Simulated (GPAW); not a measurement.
# Deformation density of ZnCu

ZnCu, cubic, space group Pm3̄m (No. 221); a = 2.971 Å. Plotted is the density by PBE in GPAW (a 450 eV cutoff and 8 × 8 × 8 k-points) minus the superposed densities of free spherical atoms, in a plane that holds the shortest Zn–Cu distance. The geometry is the one relaxed with PBE. Orange marks more electrons than in the free atoms, purple fewer; grey discs hide the 0.65 Å about each nucleus in or near the plane. Values under −0.08 e/Å³, found near nuclei, share the last colour.

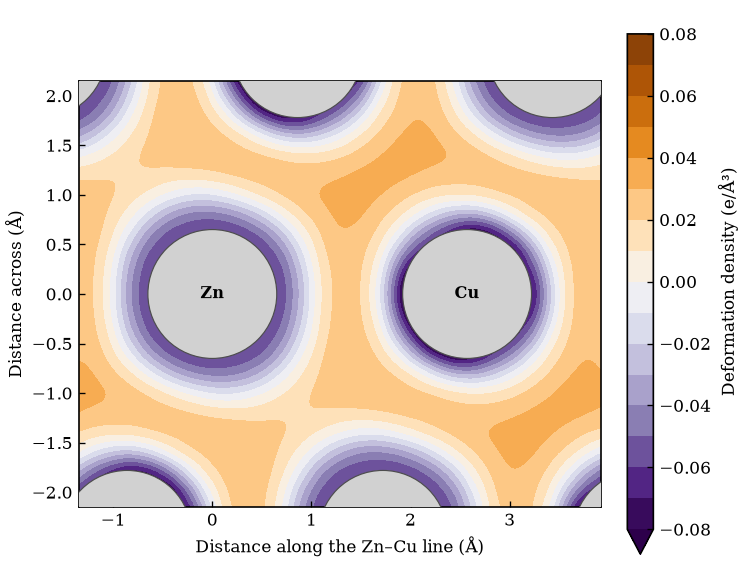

Zn and Cu are 2.57 Å apart, and the deformation density between them is highest about halfway, at 0.026 e/Å³. There is no strong ridge between the nuclei, as is usual for metals, whose bonding electrons are spread over the whole crystal. Summed over the region nearest to each atom, the charges are Cu −0.03 e and Zn +0.03 e (positive: electrons lost). Whether ZnCu takes this structure at room conditions isn't tested here.

Values given without a source come from calculations.

Run time: 4.6 s on 4 MPI ranks of Arm Neoverse V2, shared host (GPAW, SCF and density, PBE, ZnCu, 2 atoms, k-mesh 8×8×8, cutoff 450 eV).
